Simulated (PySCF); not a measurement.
# H$_{7}$O$_{5}$PSi$_{2}$ (SMILES O=P(O)(O)O[SiH2]O[SiH3]): what the fields show

Input

```
{"job": {"kind": "nmr", "xc": "PBE0", "basis": "pcSseg-1"}, "charge": 0, "multiplicity": 1}
O     -1.733817    -0.599033     1.144322
P     -1.408767     0.680457     0.493949
O     -1.505027     0.596611    -1.110979
O     -2.317722     1.941889     0.903468
O      0.052072     1.277750     0.741758
Si     1.471226     0.402235     1.042980
O      1.759492    -0.605135    -0.215427
Si     1.169165    -1.722739    -1.306667
H     -1.267122     1.425571    -1.546184
H     -3.123506     1.635378     1.339591
H      1.307014    -0.348387     2.311240
H      2.532887     1.431320     1.109885
H     -0.101595    -2.311370    -0.804465
H      0.949822    -1.047724    -2.618214
H      2.204810    -2.782351    -1.470763
```

Run with:

```sh
OMP_NUM_THREADS=1 python cluster_run.py task.json out
```

Geometry: PBE0-D3(BJ)/def2-SVP.

Level of theory: PySCF, PBE0/pcSseg-1, SCF density, gas phase, non-relativistic.

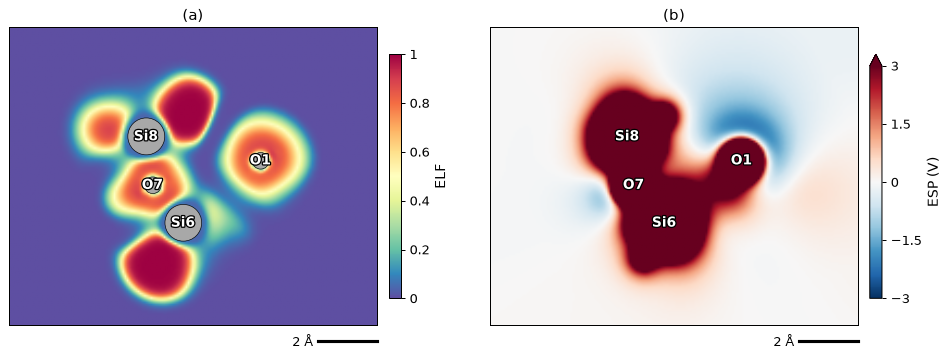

Figure 1. (a) ELF; (b) electrostatic potential on the plane of atoms Si6, O7 and Si8. Grey discs cover the atomic cores in the ELF map.

Read the bonding off the picture.

Answer. The plane passes through O and Si nuclei.
Si–O (1.64 Å): the ELF peaks at about 0.85 between the atoms: a polar covalent bond.
Si–O (1.67 Å): the ELF peaks at about 0.85 between the atoms: a shared but strongly polarised pair.
The ELF also peaks beside O7 and O1, away from the bonds: lone-pair regions.
In this plane, outside the dense part of the molecule, the potential is most negative (−2.1 V) near O1.

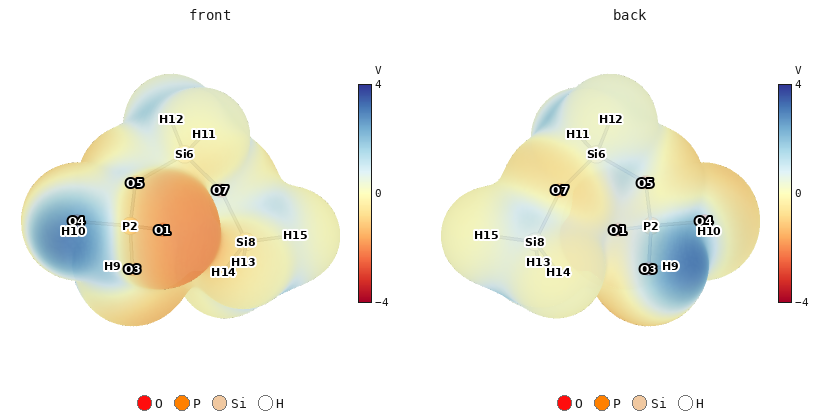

Figure 2. The electrostatic potential painted on the density surface at 0.002 e/bohr³, seen from the front and from behind; red is negative and blue positive.

Where is the surface potential most negative and most positive?

Answer. The most negative region (about −1.9 V) lies over O1, the most positive (about +3.0 V) over H9 and H10. O1 is a likely acceptor of a hydrogen bond.

How polar is the molecule by this calculation?

Answer. Its dipole moment is 2.21 D.

The PBE0/pcSseg-1 NMR shielding run behind this (15 atoms in its input) took 40 s (wall time) on one thread of Arm Neoverse V2, with a peak memory of 0.94 GiB. The host was shared, so the time is rough.
